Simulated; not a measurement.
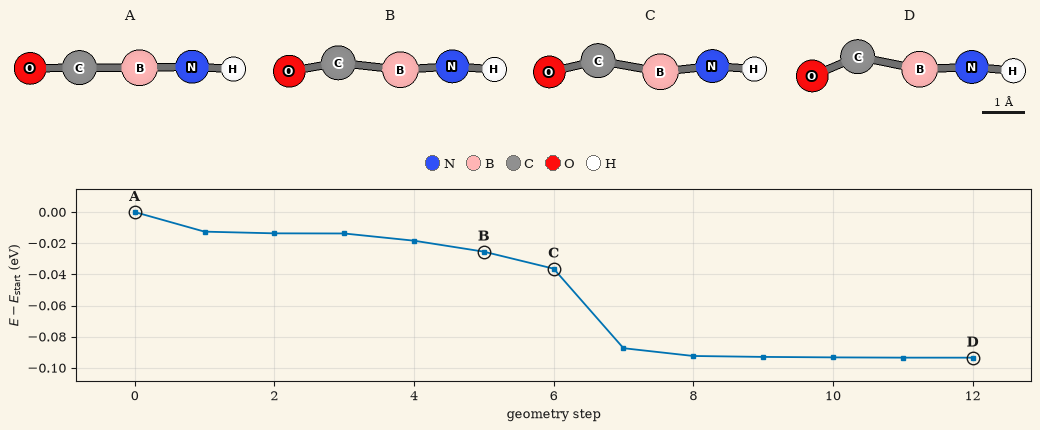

Frames of a relaxation of CHBNO (multiplicity 2), marked on the history of the run. A ball-and-stick model, seen face on.

The run was meant to prepare an end point of a later path (hydrogen shift) calculation, from a guessed geometry; whether the relaxed structure still is that end point isn't judged here.

Theory: UKS B3LYP-D4/def2-SVP.

Input
```yaml
crystal:
  periodic: [false, false, false]
  atoms:
    - { symbol: "N", position_ang: [-1.01585, 0.86527, 0.30649] }
    - { symbol: B, position_ang: [-0.08581, 0.06314, 0.02256] }
    - { symbol: C, position_ang: [0.98491, -0.84949, -0.2632] }
    - { symbol: O, position_ang: [1.86435, -1.59152, -0.51901] }
    - { symbol: H, position_ang: [-1.7476, 1.5126, 0.45317] }
magnetization:
  spin_polarized: true
  initial_magnetization: 1
basis:
  gaussian: { orbitals: def2-SVP }
hamiltonian:
  xc: b3lyp
  dispersion: d4
relax:
  f_tol: 0.02
  max_steps: 50
```

Command:
```bash
dft run input.yaml --threads 1 --pin off --max-ram 2048MiB --backend cpu --events-out ev --progress --plain --runs-dir out
```

> Describe the path.

Over 12 geometry steps the energy falls by 0.093 eV. Largest force component: 0.95 eV/Å at the start, 0.017 eV/Å at the end. The atom that moves furthest after the best rigid fit is C3 (0.27 Å). By element the largest moves are C 0.27 Å, O 0.19 Å, H 0.04 Å, B 0.04 Å, N 0.01 Å. Some distances before and after: B2–C3 1.436 → 1.513 Å, N1–B2 1.261 → 1.249 Å, N1–H5 0.988 → 1.000 Å. Among the angles between lasting bonds that change: B2–C3–O4 178.9° → 145.4°, N1–B2–C3 178.4° → 166.0°, B2–N1–H5 175.5° → 172.3°. From step 0 to 5: C3 moves most (0.12 Å), energy −0.025 eV. From step 5 to 6: B and C atoms move most (0.05 Å), energy −0.011 eV. From step 6 to 12: O4 moves most (0.12 Å), energy −0.057 eV.

Cost: the B3LYP-D4/def2-SVP relaxation behind this (5 atoms in its input) took 1.7 min of wall time on one thread of Arm Neoverse N1, with a peak memory of 0.16 GiB. The host was shared, and the program was a development build.
